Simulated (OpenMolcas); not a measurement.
# C2H6BFN (SMILES [CH2]N(C)BF), step by step, part 3 of 4

OpenMolcas 26.06. The steps go on from the part before.

## Step 5: The energy along one coordinate at SC-NEVPT2(3,3)/ANO-R1 (sfX2C, RICD fitting, pt2 variant SC-NEVPT2) (run 4)

The input, step4.inp:

```
* C2H6BFN NEVPT2
>>> COPY $CurrDir/step2.RasOrb $Project.RasOrb
>>> ForEach K in (1, 2, 3, 4, 5, 6, 7, 8, 9)

&GATEWAY
  Coord
  $CurrDir/point$K.xyz
  Basis
  ANO-R1
  Group
  NoSym
  RICD

&SEWARD

&RASSCF
  FileOrb
  $Project.RasOrb
  Spin
  2
  Nactel
  3 0 0
  Inactive
  18
  Ras2
  3
  OrbListing
  Nothing

&CASPT2
  SC-NEVPT2
  Frozen
  5
>>> EndDo
```

Run with:

```
$ export MOLCAS_MEM=1860
$ pymolcas step4.inp > step4.log
```

The program printed:

```text
--- Start Module: gateway ---

                                              &GATEWAY

                       available to each process: 1.9 GB of memory, 1 thread

++    Symmetry information:
      ---------------------

                    Character Table for C1

                             E
                    a        1  x, y, xy, Rz, z, xz, Ry, yz, Rx, I
--

++    Basis set information:
      ----------------------

      Basis set label: C.ANO-R...3S2P1D.

      Electronic valence basis set:
      ------------------
      Associated Effective Charge   6.000000 au
      Associated Actual Charge      6.000000 au
      Nuclear Model: Finite nucleus - Gaussian distribution
        Gaussian exponent, Xi/bohr**(-2):  6.80775E+08

      Shell  nPrim  nBasis  Cartesian Spherical Contaminant
         s      12       3        X
         p       7       2        X
         d       3       1                 X

      Basis set label: N.ANO-R...3S2P1D.

      Electronic valence basis set:
      ------------------
      Associated Effective Charge   7.000000 au
      Associated Actual Charge      7.000000 au
      Nuclear Model: Finite nucleus - Gaussian distribution
        Gaussian exponent, Xi/bohr**(-2):  6.28656E+08

      Shell  nPrim  nBasis  Cartesian Spherical Contaminant
         s      13       3        X
         p       8       2        X
         d       4       1                 X

      Basis set label: C.ANO-R...3S2P1D.

      Electronic valence basis set:
      ------------------
      Associated Effective Charge   6.000000 au
      Associated Actual Charge      6.000000 au
      Nuclear Model: Finite nucleus - Gaussian distribution
        Gaussian exponent, Xi/bohr**(-2):  6.80775E+08

      Shell  nPrim  nBasis  Cartesian Spherical Contaminant
         s      12       3        X
         p       7       2        X
         d       3       1                 X

      Basis set label: B.ANO-R...3S2P1D.

      Electronic valence basis set:
      ------------------
      Associated Effective Charge   5.000000 au
      Associated Actual Charge      5.000000 au
      Nuclear Model: Finite nucleus - Gaussian distribution
        Gaussian exponent, Xi/bohr**(-2):  7.11787E+08

      Shell  nPrim  nBasis  Cartesian Spherical Contaminant
         s      12       3        X
         p       7       2        X
         d       3       1                 X

      Basis set label: F.ANO-R...3S2P1D.

      Electronic valence basis set:
      ------------------
      Associated Effective Charge   9.000000 au
      Associated Actual Charge      9.000000 au
      Nuclear Model: Finite nucleus - Gaussian distribution
        Gaussian exponent, Xi/bohr**(-2):  5.35469E+08

      Shell  nPrim  nBasis  Cartesian Spherical Contaminant
         s      13       3        X
         p       8       2        X
         d       4       1                 X

      Basis set label: H.ANO-R...2S1P.

      Electronic valence basis set:
      ------------------
      Associated Effective Charge   1.000000 au
      Associated Actual Charge      1.000000 au
      Nuclear Model: Finite nucleus - Gaussian distribution
        Gaussian exponent, Xi/bohr**(-2):  2.12482E+09

      Shell  nPrim  nBasis  Cartesian Spherical Contaminant
         s       7       2        X
         p       4       1        X
--

++    Molecular structure info:
      -------------------------

                    ************************************************
                    **** Cartesian Coordinates / bohr, angstrom ****
                    ************************************************

     Center  Label                x              y              z                     x              y              z
        1      C1               1.474236      -0.332206       2.480604              0.780132      -0.175796       1.312679
        2      N2               0.395769      -0.355450       0.116178              0.209432      -0.188096       0.061479
        3      C3              -1.585420       1.492513      -0.330364             -0.838968       0.789804      -0.174821
[... 7 lines of this table left out ...]
       11      H11              2.791375      -3.579701      -1.382752              1.477132      -1.894296      -0.731721

                    ***************************************
                    *    InterNuclear Distances / bohr    *
                    ***************************************

               1 C1            2 N2            3 C3            4 B4            5 F5            6 H6
    1 C1       0.000000
    2 N2       2.598872        0.000000
    3 C3       4.537911        2.745811        0.000000
    4 B4       4.605612        2.663195        4.723327        0.000000
[... 6 lines of this table left out ...]
   11 H11      5.215994        4.287367        6.781682        2.256756        4.133775        4.704256

               7 H7            8 H8            9 H9           10 H10          11 H11
    7 H7       0.000000
    8 H8       6.861080        0.000000
    9 H9       4.889636        3.353719        0.000000
   10 H10      4.894813        3.353739        3.353246        0.000000
   11 H11      7.246774        7.105388        7.987318        7.986176        0.000000

                    *******************************************
                    *    InterNuclear Distances / angstrom    *
                    *******************************************

[... 103 lines left out ...]
      Nuclear repulsion energy =  166.92064202
[... 89 lines left out ...]
      energy=    -258.084644
[... 15 lines left out ...]
      RASSCF energy for state  1                   -258.08464440
[... 116 lines left out ...]
      Natural orbitals for root   1 are written to the RASORB.1 file
[... 92 lines left out ...]
  FINAL PC-NEVPT2 RESULT:
[... 15 lines left out ...]
      Reference energy:        -258.0846444036
[... 339 lines left out ...]
                                         RASSCF iterations: Energy and convergence statistics
[... 22 lines left out ...]
      conf/sym  111     Coeff  Weight
[... 24 lines left out ...]
      Final state energy(ies):
[... 107 lines left out ...]
      Spin density orbitals for root   1 are written to the SPDORB.1 file
[... 93 lines left out ...]
      Reference energy:        -258.0963420693
[... 16 lines left out ...]
      Total energy:            -258.8006115991
[... 346 lines left out ...]
      Convergence after 10 iterations
[... 16 lines left out ...]
      Natural orbitals and occupation numbers for root  1
[... 23 lines left out ...]
::    RASSCF root number  1 Total energy:   -258.09144760
[... 116 lines left out ...]
 ###    WARNING: User changed nr of frozen orbitals.                         ###
[... 84 lines left out ...]
      Total energy:            -258.7959625281
[... 15 lines left out ...]
      Reference weight:           0.82757
[... 352 lines left out ...]
      Note: transformation to natural orbitals
[... 13 lines left out ...]
      *                                                    Final results                                                     *
[... 20 lines left out ...]
      Von Neumann Entropy (Root   1) =  0.65042
[... 161 lines left out ...]
      Imaginary shift                            0.00
[... 40 lines left out ...]
      Reference weight:           0.82618
[... 27 lines left out ...]
::    SC-NEVPT2 Root  1     Total energy:   -258.77239341
[... 301 lines left out ...]
      energy=    -258.032388
[... 17 lines left out ...]
      RASSCF energy for state  1                   -258.03238792
[... 116 lines left out ...]
      Natural orbitals for root   1 are written to the RASORB.1 file
[... 92 lines left out ...]
  FINAL PC-NEVPT2 RESULT:
[... 15 lines left out ...]
      Reference energy:        -258.0323879185
[... 337 lines left out ...]
                                         RASSCF iterations: Energy and convergence statistics
[... 22 lines left out ...]
      conf/sym  111     Coeff  Weight
[... 26 lines left out ...]
      Final state energy(ies):
[... 107 lines left out ...]
      Spin density orbitals for root   1 are written to the SPDORB.1 file
[... 93 lines left out ...]
      Reference energy:        -257.9909760851
[... 16 lines left out ...]
      Total energy:            -258.6879655966
[... 344 lines left out ...]
      Convergence after  9 iterations
[... 18 lines left out ...]
      Natural orbitals and occupation numbers for root  1
[... 23 lines left out ...]
::    RASSCF root number  1 Total energy:   -257.95839328
[... 116 lines left out ...]
 ###    WARNING: User changed nr of frozen orbitals.                         ###
[... 84 lines left out ...]
      Total energy:            -258.6501241046
[... 15 lines left out ...]
      Reference weight:           0.82862
[... 350 lines left out ...]
      Note: transformation to natural orbitals
[... 14 lines left out ...]
      *                                                    Final results                                                     *
[... 20 lines left out ...]
      Von Neumann Entropy (Root   1) =  1.39813
[... 161 lines left out ...]
      Imaginary shift                            0.00
[... 40 lines left out ...]
      Reference weight:           0.83036
[... 27 lines left out ...]
::    SC-NEVPT2 Root  1     Total energy:   -258.62607416
[... 339 lines left out ...]
      printout of CI-coefficients larger than  0.05 for root  1
[... 14 lines left out ...]
++    Final optimization conditions:
[... 46 lines left out ...]
      Dipole Moment (debye):
[... 20 lines left out ...]
                C1      N2      C3      B4      F5      H6      H7      H8      H9      H10     H11
      Total    1.2148  0.0475  0.0108  0.0227  0.0018 -0.3355  0.0265  0.0020  0.0028  0.0029  0.0036

      Total electronic spin=    1.000000
--

      LoProp population analysis for root number:  1
      -----------------------------------------------

++    LoProp analysis:
      ----------------

++    Static properties:
      ------------------

      LoProp Charges per center

                   C1       N2       C3       B4       F5       H6       H7       H8       H9       H10
      Nuclear      6.0000   7.0000   6.0000   5.0000   9.0000   1.0000   1.0000   1.0000   1.0000   1.0000
      Electronic  -6.2178  -7.1576  -6.6054  -4.7962  -9.2891  -1.0073  -0.7531  -0.7400  -0.7607  -0.7606

      Total       -0.2178  -0.1576  -0.6054   0.2038  -0.2891  -0.0073   0.2469   0.2600   0.2393   0.2394

                   H11
      Nuclear      1.0000
      Electronic  -0.9123

      Total        0.0877
--

      Natural Bond Order analysis for root number:  1

++    Natural Bond Order analysis
      ---------------------------
      Based on LoProp computed density
      -------------------------------------------------------------------------------------
      Atom A       Atom B       Bond Order | Atom A       Atom B       Bond Order
        B4           H11            0.830  |   C3           H9             0.780
        C3           H8             0.781  |   C3           H10            0.786
      -------------------------------------------------------------------------------------
      NBO located      6.356 electrons involved in    4 bonds.
      NBO located      0.998 non-bonded electrons on atom C1
      NBO located      0.997 non-bonded electrons on atom N2
      NBO located      0.975 non-bonded electrons on atom C3
      NBO located      0.985 non-bonded electrons on atom B4
      NBO located      1.000 non-bonded electrons on atom F5
      NBO located      0.987 non-bonded electrons on atom F5
      The remaining   10.428 electrons are to be considered as diffuse
--

--

      Average orbitals are written to the RASORB file
      Natural orbitals for root   1 are written to the RASORB.1 file
      Spin density orbitals for root   1 are written to the SPDORB.1 file

--- Stop Module: rasscf /rc=_RC_ALL_IS_WELL_ ---
--- Module rasscf spent 4 seconds ---

--- Start Module: caspt2 ---

                                              &CASPT2

                       available to each process: 1.9 GB of memory, 1 thread

 ###############################################################################
 ###    WARNING: User changed nr of frozen orbitals.                         ###
 ###############################################################################

++    Wave function specifications:
      -----------------------------

      Number of closed shell electrons          26
      Number of electrons in active shells       3
      Max number of holes in RAS1 space          0
      Max number of electrons in RAS3 space      0
      Number of inactive orbitals               13
      Number of active orbitals                  3
      Number of secondary orbitals              79
      Spin quantum number                      0.5
      State symmetry                             1
      Number of CSFs                             8
      Number of CASSCF root(s) available         1
      NEVPT2 state passed to geometry opt.       1
      A file JOBMIX will be created
      This is a CASSCF or RASSCF reference function
--

++    Orbital specifications:
      -----------------------

      Symmetry species                           1
                                                 a
      Frozen orbitals                            5
      Inactive orbitals                         13
      Active orbitals                            3
      Secondary orbitals                        79
      Deleted orbitals                           0
      Number of basis functions                100
--

++    NEVPT2 specifications:
      ----------------------

      Type of calculation                        SS-NEVPT2
      Internal contraction for energies          partially and strongly contracted
                                                 (PC-NEVPT2 and SC-NEVPT2)
      Denominator threshold for SC-NEVPT2        1.00E-09
      Fock operator                              state-specific
      0th-order Hamiltonian                      DYALL
      IPEA shift                                 0.00
      Real shift                                 0.00
      Imaginary shift                            0.00
      The input orbitals will be transformed to quasi-canonical
--

--------------------------------------------------------------------------------
 Estimated memory requirements:
  POLY3 :                   250248
  RHS:                      861220
  SIGMA :                   825120
  PRPCTL:                        0
 Available workspace:    232482008

++ NEVPT2 computation for group   1

********************************************************************************
 Multi-State initialization phase begins for group   1
--------------------------------------------------------------------------------
********************************************************************************
 Compute H0 matrices for state    1
--------------------------------------------------------------------------------
--------------------------------------------------------------------------------
 H0 matrices have been computed.

********************************************************************************
  NEVPT2 EQUATION SOLUTION
--------------------------------------------------------------------------------

  Total nr of NEVPT2 parameters:
   Before reduction:      861283
   After  reduction:      847820

 Variance of |WF0>:       2.8066306838
-----------------------------------------------------------------------------------------------------------------------------

  FINAL PC-NEVPT2 RESULT:

      Reference energy:        -257.9335210048
      E2 (Non-variational):      -0.6840589459
      E2 (Variational):          -0.6840589459
      Total energy:            -258.6175799507
      Residual norm:              0.0000000000
      Reference weight:           0.83132

      Contributions to the PC-NEVPT2 correlation energy
      Active & Virtual Only:         -0.0043935661
      One Inactive Excited:          -0.0603371192
      Two Inactive Excited:          -0.6193282606

  FINAL SC-NEVPT2 RESULT:

      Reference energy:        -257.9335210048
      E2 (Non-variational):      -0.6840166079
      E2 (Variational):          -0.6840166079
      Total energy:            -258.6175376127
      Residual norm:              0.0000000000
      Reference weight:           0.83138

      Contributions to the SC-NEVPT2 correlation energy
      Active & Virtual only:         -0.0043911357
      One Inactive Excited:          -0.0602977657
      Two Inactive Excited:          -0.6193277065

   (Skip denominator check etc. with SC-NEVPT2 wavefunction)

   (Skipping property calculation,
    use PROP keyword to activate)
--

  Total SC-NEVPT2 energies:
::    SC-NEVPT2 Root  1     Total energy:   -258.61753761

  A NEW JOBIPH FILE NAMED 'JOBMIX' IS PREPARED.
********************************************************************************
--- Stop Module: caspt2 /rc=_RC_ALL_IS_WELL_ ---
--- Module caspt2 spent 1 second ---

>>> END FOREACH

.##################.
.# Happy landing! #.
.##################.

    Timing: Wall=105.24 User=97.19 System=5.74
```

Run time: 1.8 min. Hardware: 1 thread of Intel Xeon Platinum 8259CL at 2.50GHz (Skylake/Cascade Lake), shared host; peak memory 0.085 GiB.

The scan, from its lowest point:

| H6–C1 (Å) | energy (kJ/mol) |
| --- | --- |
| 0.970 | 30.3 |
| 1.078 | 0.0 |
| 1.186 | 13.8 |
| 1.348 | 74.1 |
| 1.563 | 176.8 |
| 1.833 | 295.8 |
| 2.156 | 395.7 |
| 2.588 | 458.2 |
| 3.235 | 480.7 |

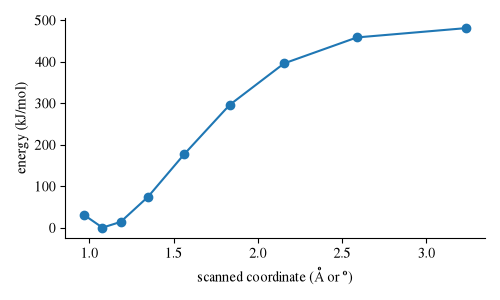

Energy along the scan.

(Part 3 of 4 ends here.)
